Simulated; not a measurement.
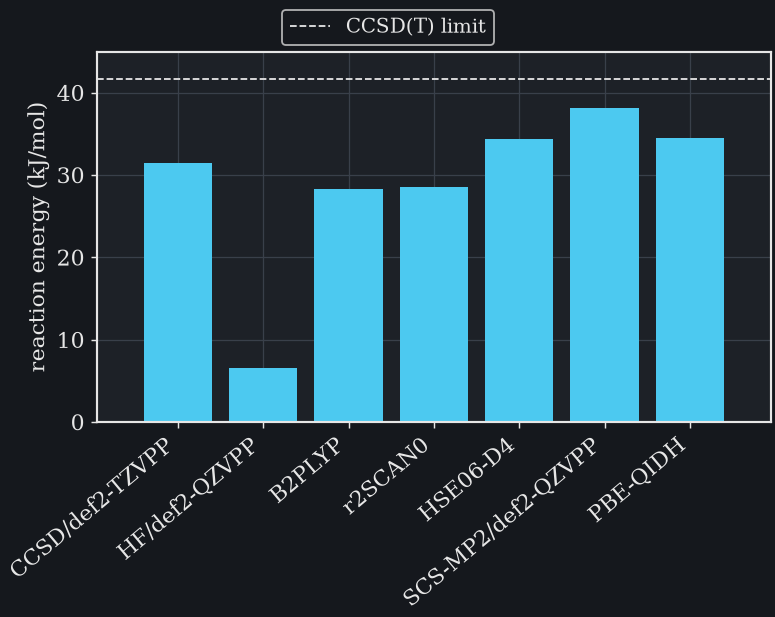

Electronic reaction energy of CH₇BOSi (BOC[SiH3]) + HF (F) → CH₄BFO (BOCF) + SiH₄ ([SiH4]) (SMILES in brackets) at several levels (functionals in def2-TZVPP unless a basis is named), isolated molecules at PBE0-D4 triple-zeta geometries, minima by their frequencies, no zero-point or thermal terms. The line is frozen-core CCSD(T) at the basis limit (MP2 extrapolated from triple and quadruple zeta, plus CCSD(T) less MP2 in a smaller set). B2PLYP and PBE-QIDH hold a correlation term that converges slowly with the basis, so part of the distance to the limit is basis error. No dispersion term is added to B2PLYP, r2SCAN0 and PBE-QIDH. The distance of CCSD/def2-TZVPP and SCS-MP2/def2-QZVPP to the limit includes basis error. The limit lies 7.7 kJ/mol from CCSD(T)/def2-TZVPP, so the line itself is uncertain by a part of that.

Question: What range do the values span, the line included?

Answer: From 6.6 kJ/mol (HF/def2-QZVPP) to 41.6 kJ/mol (CCSD(T) limit).

Question: What do zero-point energy and temperature add?

Answer: Zero-point change 0.7 kJ/mol; at 298.15 K and 1 bar the CCSD(T) limit plus thermal terms gives an enthalpy of reaction of 39.9 and a free energy of 40.9 kJ/mol (harmonic PBE0-D4 modes, ideal gas).

Known limits of this run: one conformer of each flexible molecule.
